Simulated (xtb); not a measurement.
# CH4FSSn (SMILES [CH3][Sn]([F])[SH]): a chain of runs, part 2 of 2

xtb 6.7.1.

**3. An optimisation with harmonic vibrations at GFN2-xTB (run 3)**

The input, xtb.inp:

```
$chrg 0
$spin 1
$end
```

The input, start.xyz:

```xyz
8
start
C      0.75621500     1.13340400    -0.69582200
Sn    -0.87499700     0.03947200     0.57687700
F      0.07694800     0.18678100     2.41286700
S     -0.79876600    -2.43890800     0.07845000
H      1.03592400     2.04287000    -0.19265700
H      0.38411400     1.30947300    -1.70196200
H      1.57004300     0.40654800    -0.69627100
H     -2.07373400    -2.76554300     0.39008100
```

Command:

```bash
$ xtb start.xyz --gfn2 -I xtb.inp --ohess tight > run.log
```

Standard output, cut to the lines that bear on the results:

```text
* xtb version 6.7.1
[...]
          :  # basis functions                  32          :
[...]
          :  # electrons                        25          :
[...]
          :  Hamiltonian                  GFN2-xTB          :
[...]
          :  net charge                          0          :
          :  unpaired electrons                  1          :
[...]
   *** convergence criteria satisfied after 21 iterations ***
[...]
   *** GEOMETRY OPTIMIZATION CONVERGED AFTER 68 ITERATIONS ***
[...]
   *** convergence criteria satisfied after 3 iterations ***
[...]
         ::                     SUMMARY                     ::
         :::::::::::::::::::::::::::::::::::::::::::::::::::::
         :: total energy             -14.305402610316 Eh    ::
         :: gradient norm              0.000468074748 Eh/a0 ::
         :: HOMO-LUMO gap              5.090798353192 eV    ::
         ::.................................................::
         :: SCC energy               -14.371671194362 Eh    ::
         :: -> isotropic ES            0.019587402106 Eh    ::
         :: -> anisotropic ES          0.001532611737 Eh    ::
         :: -> anisotropic XC          0.004530987121 Eh    ::
         :: -> dispersion             -0.004645829961 Eh    ::
         :: repulsion energy           0.066268584047 Eh    ::
         :: add. restraining           0.000000000000 Eh    ::
         :: total charge               0.000000000000 e     ::
         :::::::::::::::::::::::::::::::::::::::::::::::::::::
[...]
        13        1.0011           -0.3829558             -10.4208 (HOMO)
        14                         -0.1958722              -5.3300 (LUMO)
[...]
     #   Z          covCN         q      C6AA      α(0)
     1   6 C        3.570    -0.163    24.589     7.215
     2  50 Sn       2.352     0.438   398.370    40.859
     3   9 F        0.694    -0.385    13.347     4.314
     4  16 S        1.787    -0.316   154.792    20.941
     5   1 H        0.925     0.089     1.886     2.148
     6   1 H        0.925     0.066     2.127     2.281
     7   1 H        0.925     0.073     2.052     2.240
     8   1 H        0.923     0.198     1.109     1.647
[...]
          | TOTAL ENERGY              -14.305402610340 Eh   |
          | TOTAL ENTHALPY            -14.253974674622 Eh   |
          | TOTAL FREE ENERGY         -14.297674974562 Eh   |
          | GRADIENT NORM               0.000468091447 Eh/α |
[...]
```

Standard error:

```text
normal termination of xtb
```

It also wrote xtbopt.xyz:

```text
8
 energy: -14.305402610316 gnorm: 0.000468074748 xtb: 6.7.1
C            1.00267440543511        0.88331726502712       -0.64712133635546
Sn          -1.22993604635913        0.18637865156717       -0.22816695943830
F           -1.23749643734591        0.54145098512259        1.81261281125173
S           -1.07418584650382       -2.30910959446375       -0.00948144050325
H            1.41580177089926        1.00702217946355        0.34585908745822
H            0.98566770436785        1.81225715051893       -1.20336479087985
H            1.48000185473553        0.08249424235746       -1.19786541206871
H           -1.26678025614777       -2.28971397677126        1.29909092605652
```

Run time: 0.35 s. Hardware: 1 thread of Intel Xeon 6975P-C (Granite Rapids), shared host.

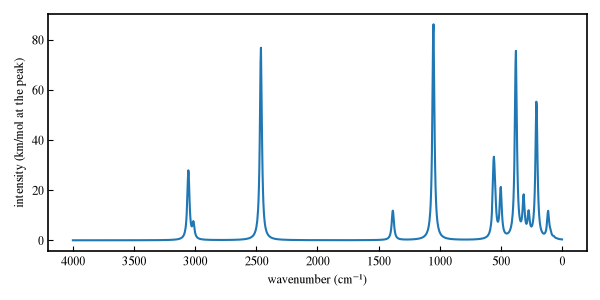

Harmonic infrared spectrum, unscaled, lines broadened by 10 cm⁻¹.

**4. An optimisation with harmonic vibrations at GFN2-xTB (run 4)**

The input, start.xyz:

```xyz
8

C      0.587900     1.174700    -0.623700
Sn    -0.909800     0.006200     0.421700
F     -0.136000    -0.268900     2.180400
S     -0.931500    -2.250500    -0.464200
H      0.550800     2.206800    -0.281200
H      0.398800     1.116500    -1.694800
H      1.545400     0.717400    -0.372000
H     -1.013300    -2.759300     0.777800
```

Command:

```bash
$ xtb --ohess tight -u 1 --gfn 2 -- start.xyz | tee start.out
```

Standard output, cut to the lines that bear on the results:

```text
* xtb version 6.7.1
[...]
          :  # basis functions                  32          :
[...]
          :  # electrons                        25          :
[...]
          :  Hamiltonian                  GFN2-xTB          :
[...]
          :  net charge                          0          :
          :  unpaired electrons                  1          :
[...]
   *** convergence criteria satisfied after 16 iterations ***
[...]
   *** GEOMETRY OPTIMIZATION CONVERGED AFTER 23 ITERATIONS ***
[...]
   *** convergence criteria satisfied after 3 iterations ***
[...]
         ::                     SUMMARY                     ::
         :::::::::::::::::::::::::::::::::::::::::::::::::::::
         :: total energy             -14.305408151974 Eh    ::
         :: gradient norm              0.000591157204 Eh/a0 ::
         :: HOMO-LUMO gap              5.105250402319 eV    ::
         ::.................................................::
         :: SCC energy               -14.371717718793 Eh    ::
         :: -> isotropic ES            0.019703716323 Eh    ::
         :: -> anisotropic ES          0.001597650617 Eh    ::
         :: -> anisotropic XC          0.004520146355 Eh    ::
         :: -> dispersion             -0.004657630393 Eh    ::
         :: repulsion energy           0.066309566819 Eh    ::
         :: add. restraining           0.000000000000 Eh    ::
         :: total charge               0.000000000000 e     ::
         :::::::::::::::::::::::::::::::::::::::::::::::::::::
[...]
        13        1.0010           -0.3830749             -10.4240 (HOMO)
        14                         -0.1954605              -5.3188 (LUMO)
[...]
     #   Z          covCN         q      C6AA      α(0)
     1   6 C        3.572    -0.162    24.557     7.208
     2  50 Sn       2.355     0.436   397.987    40.814
     3   9 F        0.694    -0.385    13.350     4.314
     4  16 S        1.788    -0.315   154.729    20.937
     5   1 H        0.925     0.069     2.099     2.265
     6   1 H        0.925     0.071     2.079     2.255
     7   1 H        0.925     0.089     1.893     2.151
     8   1 H        0.923     0.198     1.110     1.647
[...]
          | TOTAL ENERGY              -14.305408151969 Eh   |
          | TOTAL ENTHALPY            -14.253979813741 Eh   |
          | TOTAL FREE ENERGY         -14.297659199010 Eh   |
          | GRADIENT NORM               0.000591165381 Eh/α |
[...]
```

Standard error:

```text
normal termination of xtb
```

It also wrote xtbopt.xyz:

```text
8
 energy: -14.305408151974 gnorm: 0.000591157204 xtb: 6.7.1
C            0.54568492846833        1.22496220091378       -0.64548666734013
Sn          -1.22255588453558       -0.00096526700110        0.35664246100565
F           -0.32699668735948       -0.28662355920649        2.20214195018368
S           -0.84626874412531       -2.35069362301871       -0.42753560939827
H            0.36575781044012        2.28105145598725       -0.48912306786657
H            0.56720874973037        0.95914387189939       -1.69494763920547
H            1.42001844950831        0.87612730130488       -0.11073453735942
H           -0.41054911658056       -2.76010296189744        0.75304288745150
```

Run time: 0.32 s. Hardware: 1 thread of Intel Xeon 6975P-C (Granite Rapids), shared host.

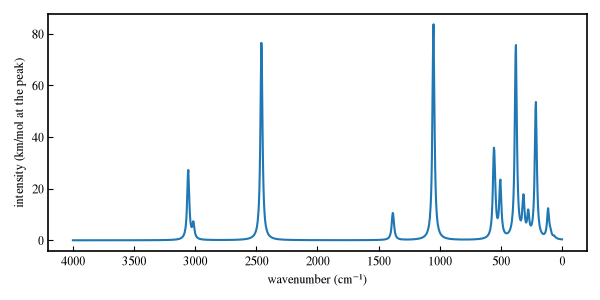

Harmonic infrared spectrum, unscaled, lines broadened by 10 cm⁻¹.

**5. Summary of results**

This closing draws on all 2 parts.

| quantity | value |
| --- | --- |
| run 1, GFN2-xTB: total energy at the end | -14.29990 Eh |
| run 1, GFN2-xTB: dipole moment | 5.84 D |
| run 1, GFN2-xTB: HOMO energy (partly filled) | -10.37 eV |
| run 1, GFN2-xTB: LUMO energy | -5.06 eV |
| run 1, GFN2-xTB: dispersion energy | -11.91 kJ/mol |
| run 1, GFN2-xTB: mean polarisability (D4 model) | 81.5 bohr³ |
| run 3, GFN2-xTB: total energy at the end | -14.30540 Eh |
| run 3, GFN2-xTB: dipole moment | 4.41 D |
| run 3, GFN2-xTB: HOMO energy (partly filled) | -10.42 eV |
| run 3, GFN2-xTB: LUMO energy | -5.33 eV |
| run 3, GFN2-xTB: dispersion energy | -12.20 kJ/mol |
| run 3, GFN2-xTB: mean polarisability (D4 model) | 81.6 bohr³ |
| run 3, GFN2-xTB: lowest harmonic wavenumber | 42 cm⁻¹ |
| run 3, GFN2-xTB: highest harmonic wavenumber | 3059 cm⁻¹ |
| run 3, GFN2-xTB: zero-point energy | 110.7 kJ/mol |
| run 4, GFN2-xTB: total energy at the end | -14.30541 Eh |
| run 4, GFN2-xTB: dipole moment | 4.40 D |
| run 4, GFN2-xTB: LUMO energy | -5.32 eV |
| run 4, GFN2-xTB: dispersion energy | -12.23 kJ/mol |
| run 4, GFN2-xTB: lowest harmonic wavenumber | 46 cm⁻¹ |
| run 4, GFN2-xTB: highest harmonic wavenumber | 3058 cm⁻¹ |
| run 4, GFN2-xTB: zero-point energy | 110.8 kJ/mol |

All 18 modes (run 3, GFN2-xTB) are real, so the shape is a minimum at this level. Mulliken charges (run 3, GFN2-xTB) run from -0.38 on F3 to +0.44 on Sn2. All 18 modes (run 4, GFN2-xTB) are real, so the shape is a minimum at this level. Mulliken charges (run 4, GFN2-xTB) run from -0.39 on F3 to +0.44 on Sn2.
